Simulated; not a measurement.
## Electronic structure of H2InN···CH4 in real space

Input file:

```
crystal:
  periodic: [false, false, false]
  atoms:
    - {symbol: In, position_ang: [-1.478881, -1.786321, -0.518836]}
    - {symbol: N, position_ang: [-0.621334, -1.501312, 1.351458]}
    - {symbol: H, position_ang: [-0.006020, 1.198414, 0.013351]}
    - {symbol: C, position_ang: [0.562145, 1.234880, -0.916376]}
    - {symbol: H, position_ang: [0.166112, -0.902070, 1.558654]}
    - {symbol: H, position_ang: [-0.884781, -1.993883, 2.194585]}
    - {symbol: H, position_ang: [1.234819, 0.378222, -0.972096]}
    - {symbol: H, position_ang: [1.149405, 2.152425, -0.945001]}
    - {symbol: H, position_ang: [-0.121365, 1.219645, -1.765739]}
basis:
  gaussian: {orbitals: def2-TZVPP}
hamiltonian: {xc: pbe0, dispersion: d4}
output: {orbitals: {seedname: orbitals}}
```

Run with:

```sh
dft run in.yaml --threads 4 --pin off --events-out ev --progress --plain --max-ram 9574MiB
```

The reactant side of a reaction path; geometry: PBE0-D4/def2-TZVP; core potentials replace the inner electrons of In.

Theory: RKS PBE0-D4/def2-TZVPP.

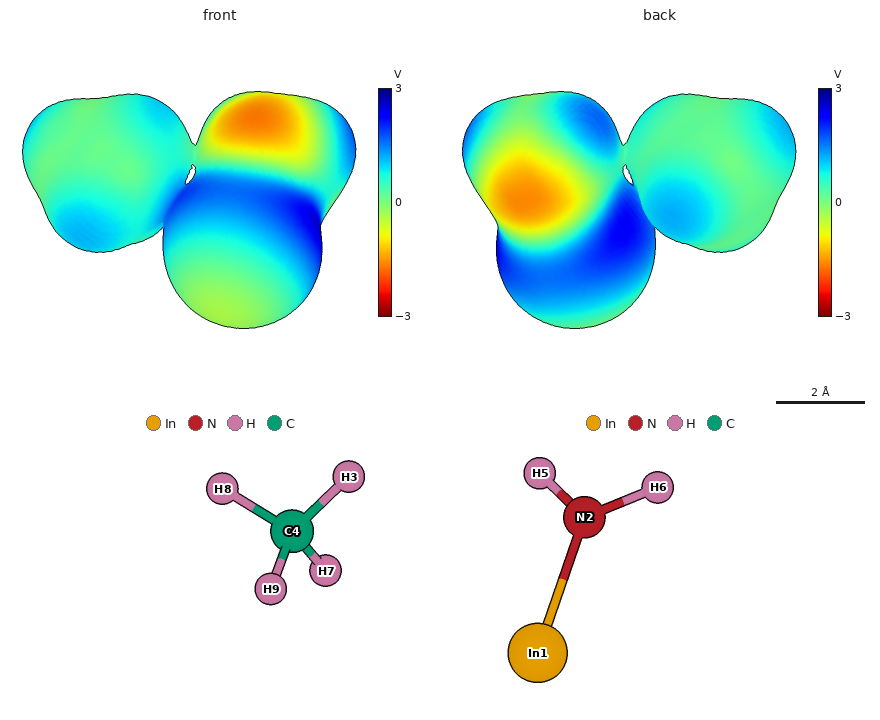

Figure 1. The molecular electrostatic potential painted on the density surface at 0.004 e/bohr³, seen from the front and from behind; red is negative and blue positive. The bare structure is drawn below in the same view.

**Describe the electrostatic potential map.**

The most negative region (about −1.6 V) lies over N2, the most positive (about +2.5 V) over In1. N2 is a likely acceptor of a hydrogen bond.

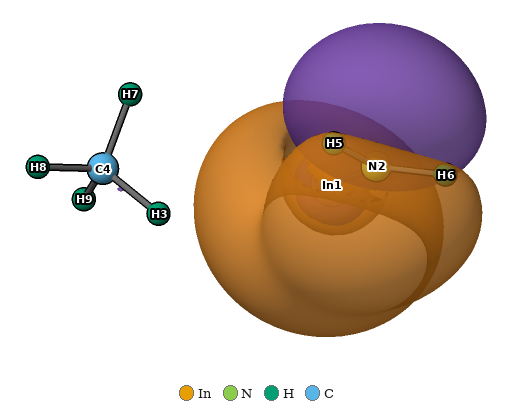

Figure 2. One frontier orbital at ±0.06 Å⁻³ᐟ² (orange and purple are the two phases), seen from one side.

**Which orbital is it: HOMO or LUMO?**

The HOMO, at −6.32 eV. Its weight (Hirshfeld) is mainly on N2 (about 55 %) and In1 (about 30 %).

Timing: the PBE0-D4/def2-TZVPP run behind this (9 atoms in its input) took 1.6 s of wall time on 4 threads of Arm Neoverse V1. The host was shared, so the time is rough. The program was a development build.
